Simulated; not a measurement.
# Run report: WS$_{2}$, single-point calculation (part 1 of 2)

WS$_{2}$ (R-3m, 6 atoms in the cell), computed with DFT PBE+U, scalar-relativistic, plane waves, PAW, Ueff = 7 eV on W atom 1 d; Ueff = 7 eV on W atom 4 d.

The structure was built on a prototype by a generator; it need not be a known phase. The run did not end well. It belongs to a series of runs on one base structure; here: random orbitals: random, high filling.

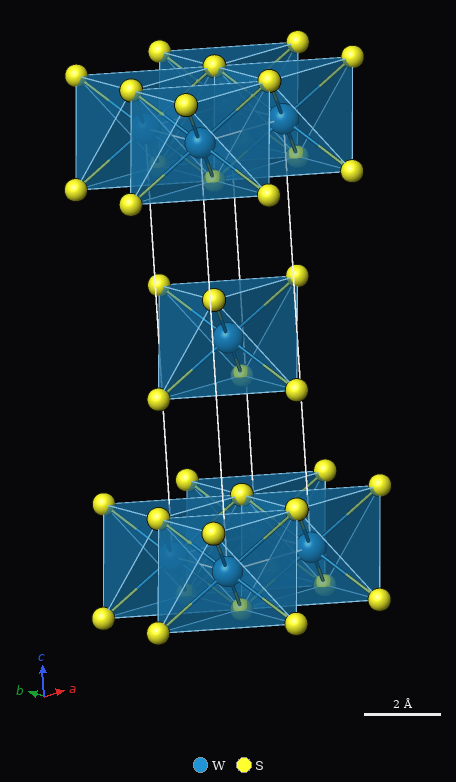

Figure 1. The structure as given in the input (polyhedral view of the reduced cell, seen slightly off an axis; polyhedra are completed across the faces of the cell). An atom can appear more than once, as a periodic image.

## Input
```yaml
crystal:
  lattice:
    - [1.84393583, -1.06459685, 11.14982496]
    - [-1.84393583, -1.06459685, 11.14982496]
    - [0.0, -4.2583874, 11.14982496]
  atoms:
    - { symbol: W, position: [0.0, 0.0, 0.0], spin: 2.0 }
    - { symbol: S, position: [0.252, 0.252, 0.874] }
    - { symbol: S, position: [0.748, 0.748, 0.626] }
    - { symbol: W, position: [0.0, 0.0, 0.5], spin: -2.0 }
    - { symbol: S, position: [0.252, 0.252, 0.374] }
    - { symbol: S, position: [0.748, 0.748, 0.126] }
basis:
  ecutwfc: 420
  ecutrho_ratio: 4
kpoints:
  mp_grid: { grid: [6, 6, 6] }
hamiltonian:
  xc: pbe
  hubbard:
    sites:
      - { site: 0, l: d, u_eff: 7.0, starting_ns: [{ spin: up, occupation_matrix: s0up }, { spin: down, occupation_matrix: s0down }] }
      - { site: 3, l: d, u_eff: 7.0, starting_ns: [{ spin: up, occupation_matrix: s3up }, { spin: down, occupation_matrix: s3down }] }
    occupation_matrices:
      s0up:
        matrix:
          - [0.88121, 0.17567, 0.18979, 0.06168, 0.07608]
          - [0.17567, 0.49562, -0.24924, 0.0979, -0.3508]
          - [0.18979, -0.24924, 0.25036, -0.04227, 0.25661]
          - [0.06168, 0.0979, -0.04227, 0.04097, -0.06561]
          - [0.07608, -0.3508, 0.25661, -0.06561, 0.33185]
      s0down:
        matrix:
          - [0.02, 0.0, 0.0, 0.0, 0.0]
          - [0.0, 0.02, 0.0, 0.0, 0.0]
          - [0.0, 0.0, 0.02, 0.0, 0.0]
          - [0.0, 0.0, 0.0, 0.02, 0.0]
          - [0.0, 0.0, 0.0, 0.0, 0.02]
      s3up:
        matrix:
          - [0.02, 0.0, 0.0, 0.0, 0.0]
          - [0.0, 0.02, 0.0, 0.0, 0.0]
          - [0.0, 0.0, 0.02, 0.0, 0.0]
          - [0.0, 0.0, 0.0, 0.02, 0.0]
          - [0.0, 0.0, 0.0, 0.0, 0.02]
      s3down:
        matrix:
          - [0.52965, 0.03024, -0.44771, -0.13322, 0.07292]
          - [0.03024, 0.44572, -0.03209, -0.14106, -0.44872]
          - [-0.44771, -0.03209, 0.41338, 0.11877, -0.05815]
          - [-0.13322, -0.14106, 0.11877, 0.09665, 0.12325]
          - [0.07292, -0.44872, -0.05815, 0.12325, 0.5146]
    ns_hold: { iters: 12 }
scf:
  occupations: { method: gaussian, width: 0.05 }
  lower_state_search: "off"
  max_iter: 150
output:
  forces: true
  stress: true
  eigenvalues: true
  populations: true
  hubbard: { sites: [{ site: 0, l: d }, { site: 3, l: d }] }
magnetization:
  spin_polarized: true
```

Run on 4 threads of Arm Neoverse V2, 24 GiB of memory available, shared host.

Command:
```bash
dft run input.yaml --threads 4 --pin off --max-ram 6144MiB --backend cpu --events-out ev --progress --plain --runs-dir out
```

## The program's output
```
Warning: crystal.symmetry: narrowed to the stabiliser of the occupation matrices — unitary ops 12 → 2, anti-unitary 12 → 0; lowered by the specified shells (site 0, l: d), (site 3, l: d); largest admitted image defect 2.2e-16, smallest excluded 4.8e-1 — at a splitting's scale: the group the occupation matrices' own texture admits
W: projections on atomic orbitals take those of the free atom [Kr 4d10 4f14] 5s2 5p6 5d4 6s2, of charge +0.00 (hamiltonian.pseudopotentials.projection_atoms); the dataset's partial waves leave at most 6.5e-5 of an orbital's norm unspanned inside its sphere
S: projections on atomic orbitals take those of the free atom [Ne] 3s2 3p4, of charge +0.00 (hamiltonian.pseudopotentials.projection_atoms); the dataset's partial waves leave at most 1.6e-7 of an orbital's norm unspanned inside its sphere
Engine: dft, aarch64-unknown-linux-gnu
Pseudopotentials: kind: paw
Pseudopotential: W, paw, valence charge 14, recommended cutoff 420 eV (normal), W.paw
Pseudopotential: S, paw, valence charge 6, recommended cutoff 420 eV (normal), S.paw
Functional definition: PBE
  parameter kappa = 0.804
  parameter beta = 0.06672455060314922
  exchange = pbe_x(kappa = kappa, mu = beta*pi^2/3)
  correlation = pbe_c(beta = beta)
Crystal: 6 atoms, lattice volume = 131.326 Å³
Basis set: ecut = 420 eV, 2581 PW (Γ), exchange–correlation on 160×160×160 points (8 copies of the dense FFT grid, shifted against one another)
Bands: 34, of which v1, the nominal top of the filled ones, is band 26 counted from 1 (25 counted from 0)
Symmetry: 2 space group operations
k-points: 112 of 216
Non-local potential: W, projectors of the file, l = 0: 3, l = 1: 2, l = 2: 2, l = 3: 1
Non-local potential: S, projectors of the file, l = 0: 2, l = 1: 2, l = 2: 2
PAW form: soft (Blöchl's): semilocal exchange-correlation on the pseudo side does not see the compensation charge
PAW one-centre angular grid: W, 590 points (default); XC on 64 Gauss nodes
PAW one-centre angular grid: S, 110 points (default); XC on 64 Gauss nodes
Initial density: superposition of atomic densities (chi_scale 0.1, normalization cell)
Starting moments: Σ|m| = 4 μB on 2 of 6 sites
Initial wavefunctions: pseudopotential atomic-orbital guess
Functional: x = pbe(κ = 0.804, μ = 0.2195149727645171), c = pbe(β = 0.06672455060314922)
SCF iter   1: F=—  HF=-24362.624319 eV  |F-HF|=—  |Δ(HF+E_count)|=         —  Δρ=5.41e-2 (↑5.41e-2 ↓5.40e-2)  dr2=1.86e1  dr2_m=1.17e0  M=-0.062 μB ∫|m|=3.957 μB  β_m=0.30  ethr=3.10e-3  ⟨swp⟩=6.1  Hψ=35467  notcnv=0  defer=1
preconditioner: auto → Kerker (q_TF=auto, 2.338 Å⁻¹)  [metal: Δε(μ)=0.001 eV  Ē_g=9.838 eV  σ=0.050 eV  W_gap=0.01  n_scr=32 (ndim 8)  ℏωp=19.4 eV  f_vac=0.012  D(μ)=1.07/eV (n_scr^D=4)]
spin=Collinear: Kerker preconditioning applied to the charge; magnetization (m = ρ↑ − ρ↓) channel mixes plain (no charge-response kernel on spin).
SCF iter   2: F=—  HF=-24359.839693 eV  |F-HF|=—  |Δ(HF+E_count)|=    2.78e0  Δρ=3.69e-2 (↑3.69e-2 ↓3.61e-2)  dr2=7.94e0  dr2_m=5.48e-1  M=-0.083 μB ∫|m|=4.020 μB  β_m=0.30  ethr=3.10e-3  ⟨swp⟩=3.0  Hψ=15021  notcnv=0  defer=539
preconditioner: auto → Resta (q_TF=auto, 2.338 Å⁻¹)  ε∞=5.4  [insulator: Δε(μ)=0.072 eV  Ē_g=9.278 eV  σ=0.050 eV  W_gap=0.61  n_scr=32 (ndim 8)  ℏωp=19.4 eV  f_vac=0.016  D(μ)=1.18/eV (n_scr^D=4)  ε∞_Penn≈5.4]
spin=Collinear: Resta preconditioning applied to the charge; magnetization (m = ρ↑ − ρ↓) channel mixes plain (no charge-response kernel on spin).
SCF iter   3: F=—  HF=-24358.293743 eV  |F-HF|=—  |Δ(HF+E_count)|=    1.55e0  Δρ=1.76e-2 (↑1.67e-2 ↓1.76e-2)  dr2=5.86e-1  dr2_m=2.33e-1  M=-0.095 μB ∫|m|=4.477 μB  β_m=1.00  ethr=3.10e-3  ⟨swp⟩=3.8  Hψ=17342  notcnv=0  defer=556
SCF iter   4: F=—  HF=-24358.486247 eV  |F-HF|=—  |Δ(HF+E_count)|=   1.93e-1  Δρ=7.47e-3 (↑7.47e-3 ↓7.14e-3)  dr2=3.17e-1  dr2_m=6.62e-3  M=-0.107 μB ∫|m|=4.539 μB  β_m=0.30  ethr=1.13e-3  ⟨swp⟩=3.3  Hψ=17415  notcnv=0  defer=509
SCF iter   5: F=—  HF=-24358.459807 eV  |F-HF|=—  |Δ(HF+E_count)|=   2.64e-2  Δρ=3.26e-3 (↑3.26e-3 ↓2.06e-3)  dr2=7.29e-2  dr2_m=5.44e-3  M=0.030 μB ∫|m|=4.659 μB  β_m=1.00  ethr=6.09e-4  ⟨swp⟩=3.2  Hψ=11877  notcnv=0  defer=510
SCF iter   6: F=—  HF=-24358.467837 eV  |F-HF|=—  |Δ(HF+E_count)|=   8.03e-3  Δρ=2.15e-3 (↑2.15e-3 ↓1.47e-3)  dr2=4.75e-2  dr2_m=6.69e-4  M=0.013 μB ∫|m|=4.743 μB  β_m=1.00  ethr=1.40e-4  ⟨swp⟩=2.1  Hψ=9398  notcnv=0  defer=503
SCF iter   7: F=—  HF=-24358.469161 eV  |F-HF|=—  |Δ(HF+E_count)|=   1.32e-3  Δρ=2.07e-3 (↑2.07e-3 ↓1.49e-3)  dr2=4.03e-2  dr2_m=2.07e-3  M=-0.116 μB ∫|m|=4.740 μB  β_m=0.30  ethr=9.13e-5  ⟨swp⟩=2.9  Hψ=11871  notcnv=0  defer=515
SCF iter   8: F=—  HF=-24358.466662 eV  |F-HF|=—  |Δ(HF+E_count)|=   2.50e-3  Δρ=7.16e-4 (↑5.75e-4 ↓7.16e-4)  dr2=2.43e-3  dr2_m=2.91e-4  M=-0.072 μB ∫|m|=4.749 μB  β_m=0.30  ethr=7.75e-5  ⟨swp⟩=1.2  Hψ=8200  notcnv=0  defer=513
SCF iter   9: F=—  HF=-24358.467037 eV  |F-HF|=—  |Δ(HF+E_count)|=   3.75e-4  Δρ=3.19e-4 (↑2.70e-4 ↓3.19e-4)  dr2=1.65e-4  dr2_m=6.94e-5  M=-0.060 μB ∫|m|=4.750 μB  β_m=0.30  ethr=4.67e-6  ⟨swp⟩=2.1  Hψ=9362  notcnv=0  defer=514
Mixer restart at iter 9: flushing history
spin-set hold released at iteration 9 (site moments contracting): the magnetisation degrees of freedom join the quasi-Newton model from the next iteration; the mixer history was flushed
SCF iter  10: F=—  HF=-24358.467203 eV  |F-HF|=—  |Δ(HF+E_count)|=   1.66e-4  Δρ=2.54e-4 (↑2.08e-4 ↓2.54e-4)  dr2=8.71e-5  dr2_m=4.70e-5  M=-0.062 μB ∫|m|=4.751 μB  β_m=0.65  ethr=3.17e-7  ⟨swp⟩=1.8  Hψ=10044  notcnv=0  defer=514
SCF iter  11: F=—  HF=-24358.467405 eV  |F-HF|=—  |Δ(HF+E_count)|=   2.02e-4  Δρ=9.87e-5 (↑9.87e-5 ↓9.44e-5)  dr2=1.66e-4  dr2_m=2.65e-6  M=-0.059 μB ∫|m|=4.754 μB  β_m=0.55  ethr=1.68e-7  ⟨swp⟩=2.0  Hψ=12841  notcnv=0  defer=514
SCF iter  12: F=—  HF=-24358.467395 eV  |F-HF|=—  |Δ(HF+E_count)|=   9.95e-6  Δρ=3.62e-5 (↑3.33e-5 ↓3.62e-5)  dr2=5.58e-6  dr2_m=6.20e-7  M=-0.062 μB ∫|m|=4.754 μB  β_m=0.77  ethr=1.68e-7  ⟨swp⟩=2.2  Hψ=9618  notcnv=0  defer=513
SCF iter  13: F=—  HF=-24358.467400 eV  |F-HF|=—  |Δ(HF+E_count)|=   4.68e-6  Δρ=1.42e-5 (↑1.33e-5 ↓1.42e-5)  dr2=1.55e-6  dr2_m=4.31e-8  M=-0.062 μB ∫|m|=4.755 μB  β_m=0.51  ethr=1.07e-8  ⟨swp⟩=2.0  Hψ=10619  notcnv=0  defer=513
Mixer restart at iter 13: flushing history
SCF iter  14: F=—  HF=-24358.521871 eV  |F-HF|=—  |Δ(HF+E_count)|=         —  Δρ=2.01e-4 (↑1.79e-4 ↓2.01e-4)  dr2=2.36e-4  dr2_m=1.64e-5  M=-0.062 μB ∫|m|=4.764 μB  β_m=0.77  ethr=2.98e-9  ⟨swp⟩=3.0  Hψ=14527  notcnv=0  defer=513
SCF iter  15: F=—  HF=-24364.263667 eV  |F-HF|=—  |Δ(HF+E_count)|=    5.74e0  Δρ=1.90e-2 (↑1.90e-2 ↓1.79e-2)  dr2=2.64e0  dr2_m=1.25e-1  M=-0.167 μB ∫|m|=5.521 μB  β_m=0.01  ethr=2.98e-9  ⟨swp⟩=7.1  Hψ=38213  notcnv=0  defer=512
SCF iter  16: F=—  HF=-24364.284544 eV  |F-HF|=—  |Δ(HF+E_count)|=   2.09e-2  Δρ=1.89e-2 (↑1.89e-2 ↓1.77e-2)  dr2=2.59e0  dr2_m=1.24e-1  M=-0.167 μB ∫|m|=5.525 μB  β_m=0.01  ethr=2.98e-9  ⟨swp⟩=3.6  Hψ=20843  notcnv=0  defer=441
SCF iter  17: F=—  HF=-24364.267287 eV  |F-HF|=—  |Δ(HF+E_count)|=   1.73e-2  Δρ=1.85e-2 (↑1.85e-2 ↓1.73e-2)  dr2=2.42e0  dr2_m=1.21e-1  M=-0.167 μB ∫|m|=5.529 μB  β_m=0.02  ethr=2.98e-9  ⟨swp⟩=4.3  Hψ=22713  notcnv=0  defer=441
SCF iter  18: F=—  HF=-24364.196622 eV  |F-HF|=—  |Δ(HF+E_count)|=   7.07e-2  Δρ=1.71e-2 (↑1.71e-2 ↓1.61e-2)  dr2=1.99e0  dr2_m=1.11e-1  M=-0.167 μB ∫|m|=5.522 μB  β_m=0.02  ethr=2.98e-9  ⟨swp⟩=5.0  Hψ=26570  notcnv=0  defer=441
SCF iter  19: F=—  HF=-24364.112354 eV  |F-HF|=—  |Δ(HF+E_count)|=   8.43e-2  Δρ=1.49e-2 (↑1.49e-2 ↓1.38e-2)  dr2=1.24e0  dr2_m=9.43e-2  M=-0.167 μB ∫|m|=5.502 μB  β_m=0.02  ethr=2.98e-9  ⟨swp⟩=6.0  Hψ=31079  notcnv=0  defer=444
SCF iter  20: F=—  HF=-24363.966524 eV  |F-HF|=—  |Δ(HF+E_count)|=   1.46e-1  Δρ=1.02e-2 (↑1.02e-2 ↓1.02e-2)  dr2=2.81e-1  dr2_m=6.18e-2  M=-0.167 μB ∫|m|=5.452 μB  β_m=0.03  ethr=2.98e-9  ⟨swp⟩=6.1  Hψ=34508  notcnv=0  defer=454
SCF iter  21: F=—  HF=-24364.248974 eV  |F-HF|=—  |Δ(HF+E_count)|=   2.82e-1  Δρ=1.02e-2 (↑1.02e-2 ↓9.90e-3)  dr2=1.52e-1  dr2_m=6.20e-2  M=-0.167 μB ∫|m|=5.428 μB  β_m=0.17  ethr=2.98e-9  ⟨swp⟩=6.4  Hψ=35465  notcnv=0  defer=469
SCF iter  22: F=—  HF=-24365.579130 eV  |F-HF|=—  |Δ(HF+E_count)|=    1.33e0  Δρ=1.09e-2 (↑1.09e-2 ↓1.06e-2)  dr2=3.91e-1  dr2_m=6.62e-2  M=0.034 μB ∫|m|=5.604 μB  β_m=0.39  ethr=2.98e-9  ⟨swp⟩=6.2  Hψ=35538  notcnv=0  defer=471
SCF iter  23: F=—  HF=-24366.088595 eV  |F-HF|=—  |Δ(HF+E_count)|=   5.09e-1  Δρ=1.05e-2 (↑1.05e-2 ↓7.71e-3)  dr2=2.69e-1  dr2_m=5.44e-2  M=0.073 μB ∫|m|=5.726 μB  β_m=0.70  ethr=2.98e-9  ⟨swp⟩=5.3  Hψ=33164  notcnv=0  defer=483
SCF iter  24: F=—  HF=-24366.802903 eV  |F-HF|=—  |Δ(HF+E_count)|=   7.14e-1  Δρ=5.49e-3 (↑5.49e-3 ↓2.85e-3)  dr2=1.36e-1  dr2_m=9.96e-3  M=0.005 μB ∫|m|=5.653 μB  β_m=0.70  ethr=2.98e-9  ⟨swp⟩=6.7  Hψ=40008  notcnv=0  defer=529
SCF iter  25: F=—  HF=-24366.829517 eV  |F-HF|=—  |Δ(HF+E_count)|=   2.66e-2  Δρ=3.58e-3 (↑3.58e-3 ↓1.88e-3)  dr2=5.16e-2  dr2_m=4.79e-3  M=0.012 μB ∫|m|=5.618 μB  β_m=0.85  ethr=2.98e-9  ⟨swp⟩=5.4  Hψ=29875  notcnv=0  defer=612
SCF iter  26: F=—  HF=-24366.853107 eV  |F-HF|=—  |Δ(HF+E_count)|=   2.36e-2  Δρ=2.14e-3 (↑2.14e-3 ↓5.67e-4)  dr2=9.20e-3  dr2_m=1.58e-3  M=0.035 μB ∫|m|=5.530 μB  β_m=0.93  ethr=2.98e-9  ⟨swp⟩=5.9  Hψ=29882  notcnv=0  defer=615
SCF iter  27: F=—  HF=-24366.869082 eV  |F-HF|=—  |Δ(HF+E_count)|=   1.60e-2  Δρ=1.39e-3 (↑1.39e-3 ↓4.97e-4)  dr2=2.43e-3  dr2_m=6.29e-4  M=0.051 μB ∫|m|=5.432 μB  β_m=0.96  ethr=2.98e-9  ⟨swp⟩=5.4  Hψ=28868  notcnv=0  defer=614
SCF iter  28: F=—  HF=-24366.883722 eV  |F-HF|=—  |Δ(HF+E_count)|=   1.46e-2  Δρ=8.09e-4 (↑8.09e-4 ↓4.34e-4)  dr2=9.44e-4  dr2_m=2.45e-4  M=0.055 μB ∫|m|=5.341 μB  β_m=0.98  ethr=2.98e-9  ⟨swp⟩=5.2  Hψ=26790  notcnv=0  defer=611
SCF iter  29: F=—  HF=-24366.888504 eV  |F-HF|=—  |Δ(HF+E_count)|=   4.78e-3  Δρ=5.43e-4 (↑5.43e-4 ↓3.31e-4)  dr2=3.68e-4  dr2_m=1.24e-4  M=0.056 μB ∫|m|=5.315 μB  β_m=0.99  ethr=2.98e-9  ⟨swp⟩=4.6  Hψ=23484  notcnv=0  defer=602
SCF iter  30: F=—  HF=-24366.893733 eV  |F-HF|=—  |Δ(HF+E_count)|=   5.23e-3  Δρ=4.99e-4 (↑4.99e-4 ↓3.22e-4)  dr2=6.40e-4  dr2_m=1.08e-4  M=0.049 μB ∫|m|=5.276 μB  β_m=1.00  ethr=2.98e-9  ⟨swp⟩=5.0  Hψ=24075  notcnv=0  defer=600
SCF iter  31: F=—  HF=-24366.895906 eV  |F-HF|=—  |Δ(HF+E_count)|=   2.17e-3  Δρ=3.86e-4 (↑3.86e-4 ↓3.18e-4)  dr2=2.29e-4  dr2_m=7.85e-5  M=0.049 μB ∫|m|=5.260 μB  β_m=1.00  ethr=2.98e-9  ⟨swp⟩=4.3  Hψ=22559  notcnv=0  defer=601
SCF iter  32: F=—  HF=-24366.898868 eV  |F-HF|=—  |Δ(HF+E_count)|=   2.96e-3  Δρ=4.53e-4 (↑4.53e-4 ↓3.16e-4)  dr2=3.25e-4  dr2_m=9.27e-5  M=0.047 μB ∫|m|=5.245 μB  β_m=0.58  ethr=2.98e-9  ⟨swp⟩=4.4  Hψ=21930  notcnv=0  defer=603
SCF iter  33: F=—  HF=-24366.902783 eV  |F-HF|=—  |Δ(HF+E_count)|=   3.91e-3  Δρ=4.78e-4 (↑4.78e-4 ↓3.27e-4)  dr2=3.25e-4  dr2_m=1.04e-4  M=0.044 μB ∫|m|=5.214 μB  β_m=1.00  ethr=2.98e-9  ⟨swp⟩=4.6  Hψ=22850  notcnv=0  defer=603
SCF iter  34: F=—  HF=-24366.899345 eV  |F-HF|=—  |Δ(HF+E_count)|=   3.44e-3  Δρ=4.70e-4 (↑4.70e-4 ↓3.25e-4)  dr2=4.32e-4  dr2_m=9.83e-5  M=0.046 μB ∫|m|=5.238 μB  β_m=1.00  ethr=2.98e-9  ⟨swp⟩=4.5  Hψ=22472  notcnv=0  defer=600
SCF iter  35: F=—  HF=-24366.897827 eV  |F-HF|=—  |Δ(HF+E_count)|=   1.52e-3  Δρ=4.70e-4 (↑4.70e-4 ↓3.32e-4)  dr2=4.70e-4  dr2_m=9.89e-5  M=0.046 μB ∫|m|=5.247 μB  β_m=0.56  ethr=2.98e-9  ⟨swp⟩=3.8  Hψ=19491  notcnv=0  defer=600
SCF iter  36: F=—  HF=-24366.895628 eV  |F-HF|=—  |Δ(HF+E_count)|=   2.20e-3  Δρ=3.72e-4 (↑3.72e-4 ↓3.24e-4)  dr2=2.45e-4  dr2_m=7.46e-5  M=0.046 μB ∫|m|=5.272 μB  β_m=1.00  ethr=2.98e-9  ⟨swp⟩=4.2  Hψ=21209  notcnv=0  defer=600
SCF iter  37: F=—  HF=-24366.894794 eV  |F-HF|=—  |Δ(HF+E_count)|=   8.34e-4  Δρ=3.31e-4 (↑3.31e-4 ↓3.09e-4)  dr2=1.94e-4  dr2_m=6.30e-5  M=0.046 μB ∫|m|=5.285 μB  β_m=0.88  ethr=2.98e-9  ⟨swp⟩=3.9  Hψ=19852  notcnv=0  defer=594
SCF iter  38: F=—  HF=-24366.894372 eV  |F-HF|=—  |Δ(HF+E_count)|=   4.22e-4  Δρ=3.20e-4 (↑3.06e-4 ↓3.20e-4)  dr2=1.78e-4  dr2_m=6.10e-5  M=0.043 μB ∫|m|=5.306 μB  β_m=1.00  ethr=2.98e-9  ⟨swp⟩=4.3  Hψ=21356  notcnv=0  defer=595
SCF iter  39: F=—  HF=-24366.894414 eV  |F-HF|=—  |Δ(HF+E_count)|=   4.19e-5  Δρ=3.22e-4 (↑3.07e-4 ↓3.22e-4)  dr2=2.08e-4  dr2_m=6.20e-5  M=0.041 μB ∫|m|=5.317 μB  β_m=0.38  ethr=2.98e-9  ⟨swp⟩=4.0  Hψ=20455  notcnv=0  defer=595
SCF iter  40: F=—  HF=-24366.894261 eV  |F-HF|=—  |Δ(HF+E_count)|=   1.53e-4  Δρ=3.53e-4 (↑3.53e-4 ↓3.38e-4)  dr2=2.55e-4  dr2_m=7.71e-5  M=0.036 μB ∫|m|=5.328 μB  β_m=0.20  ethr=2.98e-9  ⟨swp⟩=4.1  Hψ=20860  notcnv=0  defer=596
```

Cost: the run behind this (6 atoms in its input) was stopped at its time limit after 4.8 min of wall time on 4 threads of Arm Neoverse V2. The machine was shared with other jobs. The program was a development build.
